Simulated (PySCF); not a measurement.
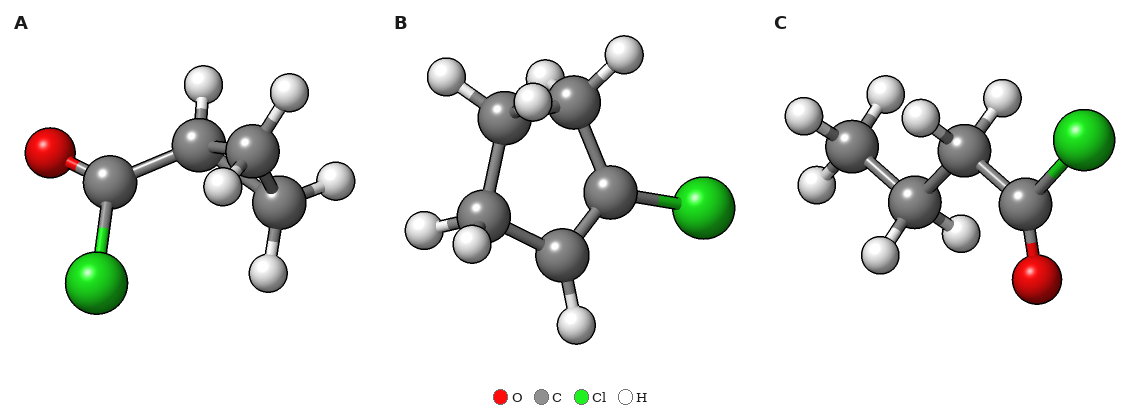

Figure drawn from computed geometries.

```xyz
13
charge 0, multiplicity 1
C     0.9027    0.4712    1.0274
C    -0.5145    0.0488    0.6778
C    -1.5586    0.8639    1.4225
C    -2.9680    0.4896    1.0748
O    -3.3270   -0.3231    0.2952
Cl   -4.1635    1.4565    2.0063
H     1.0810    1.5292    0.7769
H     1.1066    0.3482    2.1032
H     1.6433   -0.1289    0.4789
H    -0.6885    0.1473   -0.4057
H    -0.6635   -1.0190    0.9057
H    -1.4559    1.9450    1.2238
H    -1.4563    0.7675    2.5171
```

> Which panel shows the molecule in this file?

C. The file holds C4H7ClO, `CCCC(=O)Cl`.

Cost: 3 timed runs behind this (inputs of 11 to 13 atoms) needed 20 to 24 s of wall time each, on one thread (processor not recorded).
